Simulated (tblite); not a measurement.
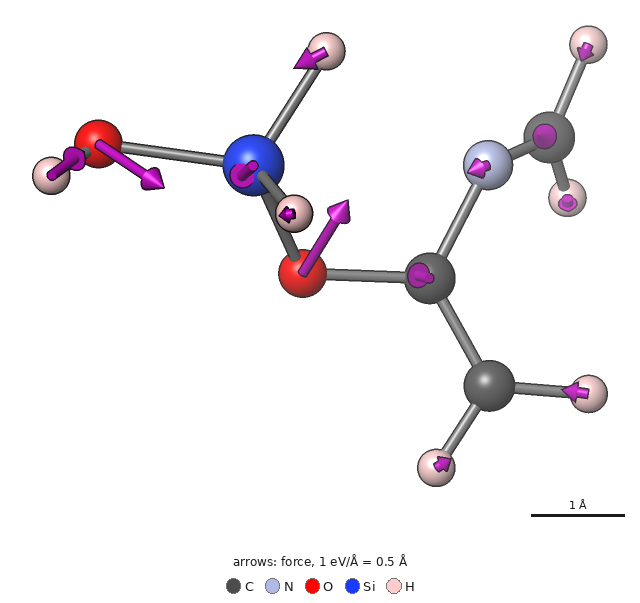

Starting geometry of C3H7NO2Si with the computed forces as purple arrows. The picture is a ball-and-stick view, seen at a tilt.

Level of theory: tblite, GFN2-xTB geometry optimisation, gas phase. 

Question: What follows when this structure is relaxed?

Answer: It isn't relaxed: the largest force vector, on an O atom, is 2.27 eV/Å. The final displacements follow the starting forces only in part (cosine between the two patterns 0.33). The energy falls by 15.7 kcal/mol in 133 geometry steps. The largest move after the best rigid fit is that of an H atom, 1.27 Å. Largest moves by element: H 1.27 Å, O 0.91 Å, C 0.40 Å, N 0.32 Å, Si 0.17 Å. Near-neighbour distances that change, for instance: O–Si 1.747 → 1.628 Å, O–Si 1.705 → 1.620 Å, C–O 1.396 → 1.337 Å, H–O 0.992 → 0.951 Å. Among the angles between lasting bonds that change: O–Si–O 110.0° → 98.0°, C–O–Si 115.1° → 126.7°, Si–O–H 113.8° → 120.4°. Among other motions, groups turn about O–Si by about 70°, C–O by about 45°. Cost: 0.81 s on 1 thread of Arm Neoverse V1, on a shared host.
